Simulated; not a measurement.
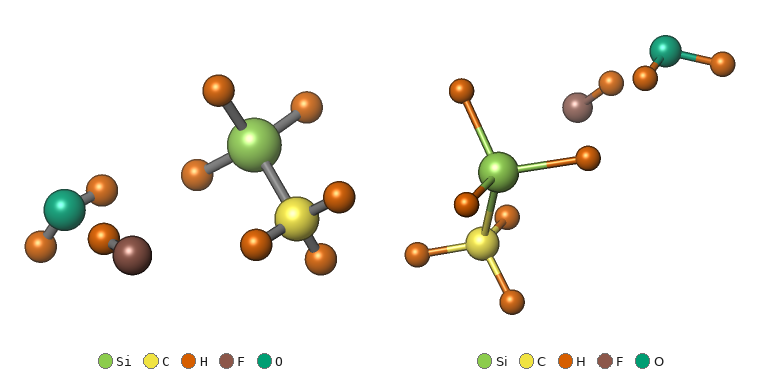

Both panels show the same species.

The computed structure is the end point of a PBE0-D4/def2-TZVP optimisation.

**Count the atoms of each element.**

CH9FOSi, 13 atoms: 1 carbon, 9 hydrogen, 1 fluorine, 1 oxygen and 1 silicon. Judged by distances it falls into 3 fragments: CH6Si, HF, H2O.

**How many bonds of each kind are drawn?**

3 Si–H, 3 C–H, 2 O–H, 1 C–Si, 1 F–H. Sticks follow a distance rule.

**Give the symmetry (Schoenflies symbol).**

C1.

Time and hardware: the PBE0-D4/def2-TZVP run behind this (13 atoms in its input) needed 76 s on 8 threads of Arm Neoverse V2. The host was shared with other jobs. The program was a development build.
